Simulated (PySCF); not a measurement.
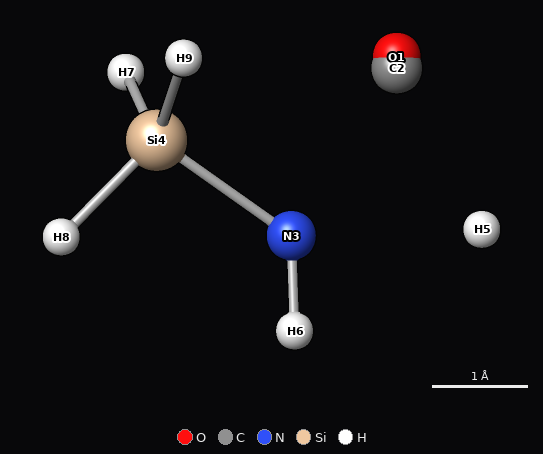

The structure as given in the input (ball-and-stick view, seen at a tilt; atoms are numbered from 1 in the order of the input). Sticks are drawn by distance; a stretched bond gets none, so the picture shows separate pieces. Bond lengths as drawn: C–O 0.12 Å, H–N 1.01 Å, H–Si 1.46 to 1.47 Å and N–Si 1.76 Å.

## Spin–spin coupling calculation of CH$_{5}$NOSi

The run: spin–spin coupling calculation of CH$_{5}$NOSi. Method and program: PBE0/STO-3G indirect spin-spin coupling, non-relativistic, gas phase (PySCF 2.14.0).

Some settings of this run were made unusual or wrong on purpose. The geometry comes from this level: GFN2-xTB, altered. Figures and captions count atoms from 1; the log counts them from 0 in places.

### Input
```
{"job": {"kind": "j", "xc": "PBE0", "basis": "STO-3G", "scf": {"max_cycle": 53}}, "charge": 0, "multiplicity": 1}
O      1.094847     1.361839     0.687692
C      1.123560     1.257598     0.633966
N      0.440026    -0.529356    -0.279526
Si    -1.217542     0.000111     0.006729
H      2.426060     0.001638    -0.020021
H      0.716610    -1.388683    -0.724278
H     -1.435801     1.236674    -0.731600
H     -1.975166    -1.119094    -0.558792
H     -1.417453     0.123439     1.444187
```

The first line tells a small driver script what to run in PySCF; the rest is the geometry in Å.

Hardware: 1 CPU thread, shared host.

Run as:
```bash
OMP_NUM_THREADS=1 python <driver script> task.json out
```

### What the program printed
```
final grid: 72200 points
cycle   1  E = -331.6558296850  dE =  3.783e+01  |g| = 9.357e-01  |ddm| = 2.056e+01
cycle   2  E = -327.0259236340  dE =  4.630e+00  |g| = 2.690e+00  |ddm| = 5.904e+01
cycle   3  E = -332.0091299180  dE = -4.983e+00  |g| = 3.381e-01  |ddm| = 5.792e+01
cycle   4  E = -332.0550732115  dE = -4.594e-02  |g| = 1.622e-01  |ddm| = 3.385e+00
cycle   5  E = -332.0660159760  dE = -1.094e-02  |g| = 1.029e-01  |ddm| = 2.390e+00
cycle   6  E = -332.0704609376  dE = -4.445e-03  |g| = 2.820e-02  |ddm| = 7.210e-01
cycle   7  E = -332.0708273805  dE = -3.664e-04  |g| = 4.689e-03  |ddm| = 3.734e-01
cycle   8  E = -332.0708371346  dE = -9.754e-06  |g| = 1.200e-03  |ddm| = 5.353e-02
cycle   9  E = -332.0708378643  dE = -7.298e-07  |g| = 2.474e-04  |ddm| = 9.133e-03
cycle  10  E = -332.0708378864  dE = -2.204e-08  |g| = 7.743e-05  |ddm| = 2.056e-03
cycle  11  E = -332.0708378889  dE = -2.525e-09  |g| = 4.052e-06  |ddm| = 7.408e-04
cycle  12  E = -332.0708378889  dE = -2.149e-11  |g| = 9.366e-07  |ddm| = 7.771e-05
converged SCF energy = -332.0708378889

Indirect spin-spin couplings (Hz)
  i      j    bonds     total        FC       PSO       DSO        SD
  0 O    1 C    1  10166.762 10668.428    59.436  -554.868    -6.234
  0 O    2 N    2    119.672   120.232    -1.112    -0.090     0.643
  0 O    3 Si   3      4.965     4.999    -0.302    -0.029     0.297
  0 O    4 H    2     -8.048    -8.750    -0.414     1.204    -0.088
  0 O    5 H    3   -141.331  -142.954     0.563     0.826     0.234
  0 O    6 H    4     -7.244    -7.291     0.041    -0.078     0.084
  0 O    7 H    4    -19.723   -19.801    -0.355     0.371     0.062
  0 O    8 H    4     -7.668    -7.715     0.041    -0.079     0.085
  1 C    2 N    1   -128.915  -127.940    -0.323    -0.579    -0.074
  1 C    3 Si   2     -6.800    -6.634     0.329    -0.288    -0.207
  1 C    4 H    1    150.366   141.204     2.007     7.006     0.148
  1 C    5 H    2    160.342   157.069     0.511     2.501     0.261
  1 C    6 H    3     10.242    10.143    -0.163     0.274    -0.012
  1 C    7 H    3     33.449    32.492     0.564     0.424    -0.030
  1 C    8 H    3     10.836    10.741    -0.165     0.272    -0.012
  2 N    3 Si   1    -13.779    -9.371    -4.699     0.036     0.256
  2 N    4 H    2   -157.108  -157.391     0.378    -0.145     0.051
  2 N    5 H    1      8.257     8.145     0.812    -0.533    -0.167
  2 N    6 H    2    -10.245   -10.274    -0.115     0.096     0.049
  2 N    7 H    2    -13.288   -13.473     0.110     0.047     0.027
  2 N    8 H    2    -10.304   -10.333    -0.115     0.096     0.048
  3 Si   4 H    3     30.941    30.924    -0.138     0.214    -0.060
  3 Si   5 H    2     -2.959    -5.308     2.019     0.425    -0.095
  3 Si   6 H    1   -171.333  -171.577     0.713    -0.308    -0.162
  3 Si   7 H    1   -142.705  -142.960     0.720    -0.262    -0.204
  3 Si   8 H    1   -171.414  -171.658     0.713    -0.308    -0.162
  4 H    5 H    3    206.496   206.055    -0.232     0.428     0.245
  4 H    6 H    4     13.155    13.850     0.185    -0.917     0.036
  4 H    7 H    4     17.355    18.379     0.154    -1.167    -0.011
  4 H    8 H    4     13.389    14.082     0.185    -0.915     0.036
  5 H    6 H    3      2.558     4.689     0.235    -2.302    -0.065
  5 H    7 H    3      2.844     2.711    -0.035     0.026     0.142
  5 H    8 H    3      2.587     4.726     0.235    -2.309    -0.065
  6 H    7 H    2      6.909     8.924     0.108    -2.184     0.061
  6 H    8 H    2     59.052    61.177     0.117    -2.290     0.048
  7 H    8 H    2      6.868     8.880     0.108    -2.181     0.061
```

### What the run reported

| quantity | value |
| --- | --- |
| outcome | converged |
| total energy | −332.070838 hartree |
| HOMO | 1.70 eV |
| LUMO | 5.66 eV |
| dipole moment | 9.28 D |
| wall time | 2.4 s |
| peak memory | 0.44 GiB |

Some settings of this run were drawn to be unusual or wrong. It converged; results that depend on the unusual settings are not reference values.

Hardware: one thread of AMD EPYC 7B13. The machine was shared with other jobs.
